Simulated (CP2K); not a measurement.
**IPEA1-xTB run of BH2OF3 (SMILES [OH2+][B-](F)(F)F)**

Aim: the energy change on altering one bond length of BH2OF3 at IPEA1-xTB, from 2 runs. 

The calculation is run with CP2K 2026.2.

3 further runs of the same task are left out: 2 that didn't finish, 1 set aside as unsound or not needed.

## (1) The system as given

The species is BH2OF3 (7 atoms), meant as a singlet with charge 0. As SMILES, `[OH2+][B-](F)(F)F`. Geometry: relaxed at GFN2-xTB.

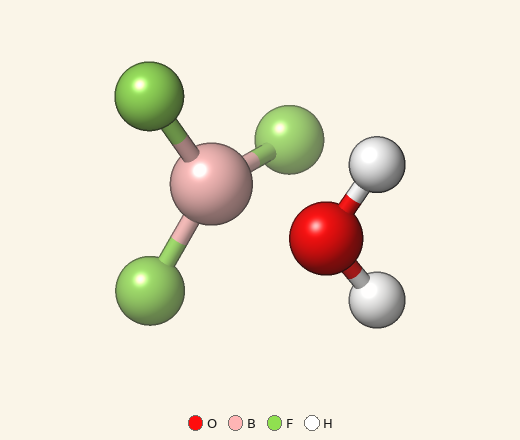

The structure, seen from a chosen angle (oxygen red, boron pink, fluorine green, hydrogen white).

## (2) Energy and gradient at IPEA1-xTB

The input, molecule.xyz:

```xyz
7

O     -0.640830     0.837220     0.192470
B      0.618140    -0.409990    -0.056110
F      1.121460    -0.538850     1.166310
F     -0.150340    -1.427490    -0.477110
F      1.382050     0.154330    -0.984750
H     -1.258980     0.449410     0.826840
H     -1.071500     0.935380    -0.667650
```

The input, run.inp:

```
&FORCE_EVAL
    METHOD QS
    &DFT
        &QS
            METHOD XTB
            EPS_DEFAULT 1.0E-10
            &XTB
                GFN_TYPE TBLITE
                &TBLITE
                    METHOD IPEA1
                &END TBLITE
                CHECK_ATOMIC_CHARGES F
            &END XTB
        &END QS
        &POISSON
            PERIODIC NONE
            POISSON_SOLVER ANALYTIC
        &END POISSON
        &SCF
            SCF_GUESS ATOMIC
            EPS_SCF 1.0E-06
            MAX_SCF 150
            ADDED_MOS 2
            &DIAGONALIZATION
                ALGORITHM STANDARD
            &END DIAGONALIZATION
            &MIXING
                METHOD DIRECT_P_MIXING
                ALPHA 0.4
            &END MIXING
        &END SCF
        &PRINT
            &MOMENTS
                PERIODIC F
                REFERENCE COM
                MAX_MOMENT 1
            &END MOMENTS
            &MO ON
                ENERGIES T
                OCCUPATION_NUMBERS T
                NDIGITS 6
                &EACH
                    QS_SCF 0
                &END EACH
                ADD_LAST NUMERIC
            &END MO
            &HIRSHFELD OFF
            &END HIRSHFELD
        &END PRINT
    &END DFT
    &SUBSYS
        &CELL
            ABC 14.6 14.4 14.2
            PERIODIC NONE
        &END CELL
        &TOPOLOGY
            COORD_FILE_NAME molecule.xyz
            COORD_FILE_FORMAT XYZ
            &CENTER_COORDINATES
            &END CENTER_COORDINATES
        &END TOPOLOGY
    &END SUBSYS
    &PRINT
        &FORCES ON
        &END FORCES
    &END PRINT
&END FORCE_EVAL
&GLOBAL
    PROJECT run
    RUN_TYPE ENERGY_FORCE
    PRINT_LEVEL MEDIUM
&END GLOBAL
```

On the command line:

```sh
$ OMP_NUM_THREADS=1 cp2k.psmp run.inp > run.out
```

The program printed:

```text
CP2K| version string:                                       CP2K version 2026.2
[...]
 GLOBAL| Method name                                                        CP2K
[...]
 GLOBAL| Run type                                                   ENERGY_FORCE
[...]
                             - Atoms:                                          7
[...]
                             - Spherical basis functions:                     29
[...]
 Number of electrons:                                                         32
[...]
  *** SCF run converged in    12 steps ***
[...]
  Fermi energy:                                                -0.32861972644534
[...]
 TB_DIPOLE| Moment [Debye]         -3.64823457       2.07494782       0.21894192
 TB_DIPOLE| Derivative [a.u.]       0.00000000       0.00000000       0.00000000
[...]
 ENERGY| Total FORCE_EVAL ( QS ) energy [hartree]            -23.860330422713641
 FORCES| Atomic forces [hartree/bohr]
 FORCES|   Atom     x               y               z               |f|
 FORCES|      1  3.18937238E-02 -2.86635548E-02 -5.33961768E-03   4.32125041E-02
 FORCES|      2 -4.00116386E-02  3.59647385E-02  6.73448836E-03   5.42194335E-02
 FORCES|      3  8.82182414E-03 -1.51347162E-03  1.50043632E-02   1.74712934E-02
 FORCES|      4 -6.36226059E-03 -1.77590426E-02 -6.49216322E-03   1.99501914E-02
 FORCES|      5  1.19996403E-02  6.77761603E-03 -1.08040346E-02   1.75115565E-02
 FORCES|      6 -2.33330600E-03  4.72093080E-03 -6.09918715E-03   8.05801392E-03
 FORCES|      7 -4.00798316E-03  4.72783696E-04  6.99615115E-03   8.07673105E-03
 FORCES| Sum     7.19910243E-17 -5.08490819E-17  1.53523028E-16
 FORCES| Total atomic force                                       1.77024452E-16
[...]
```

Wall time 0.88 s (1 thread of Intel Xeon 6975P-C (Granite Rapids), shared host); peak memory 0.19 GiB.

## (3) The distorted shape

The input, molecule.xyz:

```xyz
7

O     -0.490109     0.802867     0.493484
B      0.768861    -0.444343     0.244904
F      1.272181    -0.573203     1.467324
F      0.000381    -1.461843    -0.176096
F      1.532771     0.119977    -0.683736
H     -1.108259     0.415057     1.127854
H     -1.071500     0.935380    -0.667650
```

The input, gas.inp:

```
&GLOBAL
  PROJECT_NAME gas
  RUN_TYPE ENERGY_FORCE
  PRINT_LEVEL MEDIUM
&END GLOBAL

&FORCE_EVAL
  METHOD Quickstep
  &DFT
    # Quickstep
    &QS
      METHOD XTB
      EPS_DEFAULT 1.0E-10
      &XTB
        GFN_TYPE TBLITE
        &TBLITE
          METHOD IPEA1
        &END TBLITE
        CHECK_ATOMIC_CHARGES F
      &END XTB
    &END QS
    &POISSON
      PERIODIC NONE
      POISSON_SOLVER ANALYTIC
    &END POISSON
    &SCF
      SCF_GUESS ATOMIC
      EPS_SCF 1.0E-06
      MAX_SCF 150
      ADDED_MOS 2
      &DIAGONALIZATION
        ALGORITHM STANDARD
      &END DIAGONALIZATION
      &MIXING
        METHOD DIRECT_P_MIXING
        ALPHA 0.4
      &END MIXING
    &END SCF
    # extra output
    &PRINT
      &MOMENTS
        PERIODIC F
        REFERENCE COM
        MAX_MOMENT 1
      &END MOMENTS
      &MO ON
        ENERGIES T
        OCCUPATION_NUMBERS T
        NDIGITS 6
        &EACH
          QS_SCF 0
        &END EACH
        ADD_LAST NUMERIC
      &END MO
      &HIRSHFELD OFF
      &END HIRSHFELD
    &END PRINT
  &END DFT
  &SUBSYS
    &CELL
      ABC 14.6 14.4 14.2
      PERIODIC NONE
    &END CELL
    &TOPOLOGY
      COORD_FILE_NAME molecule.xyz
      COORD_FILE_FORMAT XYZ
      &CENTER_COORDINATES
      &END CENTER_COORDINATES
    &END TOPOLOGY
  &END SUBSYS
  # extra output
  &PRINT
    &FORCES ON
    &END FORCES
  &END PRINT
&END FORCE_EVAL
```

On the command line:

```sh
$ OMP_NUM_THREADS=1 cp2k.psmp -i gas.inp > gas.out 2>&1
```

The program printed:

```text
CP2K| version string:                                       CP2K version 2026.2
[...]
 GLOBAL| Method name                                                        CP2K
[...]
 GLOBAL| Run type                                                   ENERGY_FORCE
[...]
                             - Atoms:                                          7
[...]
                             - Spherical basis functions:                     29
[...]
 Number of electrons:                                                         32
[...]
  *** SCF run converged in    13 steps ***
[...]
  Fermi energy:                                                -0.35565364891767
[...]
 TB_DIPOLE| Moment [Debye]         -3.92515214       2.21811050      -0.24325482
 TB_DIPOLE| Derivative [a.u.]       0.00000000       0.00000000       0.00000000
[...]
 ENERGY| Total FORCE_EVAL ( QS ) energy [hartree]            -23.791004862658632
 FORCES| Atomic forces [hartree/bohr]
 FORCES|   Atom     x               y               z               |f|
 FORCES|      1 -2.59730280E-02 -1.09373479E-02 -1.33159454E-01   1.36109015E-01
 FORCES|      2 -4.43816044E-02  3.91540653E-02  4.81572361E-03   5.93797847E-02
 FORCES|      3  7.87557487E-03 -5.75944970E-04  1.50081811E-02   1.69588293E-02
 FORCES|      4 -6.08570151E-03 -1.93254410E-02 -6.89464557E-03   2.14019758E-02
 FORCES|      5  1.29565808E-02  6.55652794E-03 -1.13506850E-02   1.84309277E-02
 FORCES|      6 -7.19783696E-03  3.94558514E-03 -9.87252116E-03   1.28391266E-02
 FORCES|      7  6.28060151E-02 -1.88174445E-02  1.41453401E-01   1.55909449E-01
 FORCES| Sum     0.00000000E+00  2.11636264E-16  2.77555756E-17
 FORCES| Total atomic force                                       2.13448542E-16
[...]
```

It took 0.88 s on 1 thread of Intel Xeon 6975P-C (Granite Rapids), shared host; peak memory 0.19 GiB.

## (4) Results

Level: IPEA1-xTB.

| quantity | value |
| --- | --- |
| first shape: total energy | -23.86033 Eh |
| first shape: dipole moment (from atomic charges alone) | 4.20 D |
| first shape: HOMO energy | -15.06 eV |
| first shape: LUMO energy | -8.06 eV |
| first shape: HOMO–LUMO gap | 7.00 eV |
| first shape: largest force on an atom | 2.788 eV/Å |
| distorted shape: total energy | -23.79100 Eh |
| distorted shape: dipole moment (from atomic charges alone) | 4.52 D |
| distorted shape: HOMO energy | -14.89 eV |
| distorted shape: LUMO energy | -8.80 eV |
| distorted shape: HOMO–LUMO gap | 6.09 eV |
| distorted shape: largest force on an atom | 8.017 eV/Å |
| energy change with the O1–H7 bond stretched from 0.967 to 1.305 Å | 1.886 eV |

With the O1–H7 bond stretched from 0.967 to 1.305 Å the energy rises by 1.89 eV (44 kcal/mol). The first shape isn't relaxed at this level, so the change isn't measured from a minimum. The largest force (first shape) is 2.79 eV/Å: the shape isn't a stationary point for this species at this level. The dipole (first shape) comes from point charges on the atoms alone, without atomic dipoles, so it is partial. The dipole (distorted shape) comes from point charges on the atoms alone, without atomic dipoles, so it is partial.
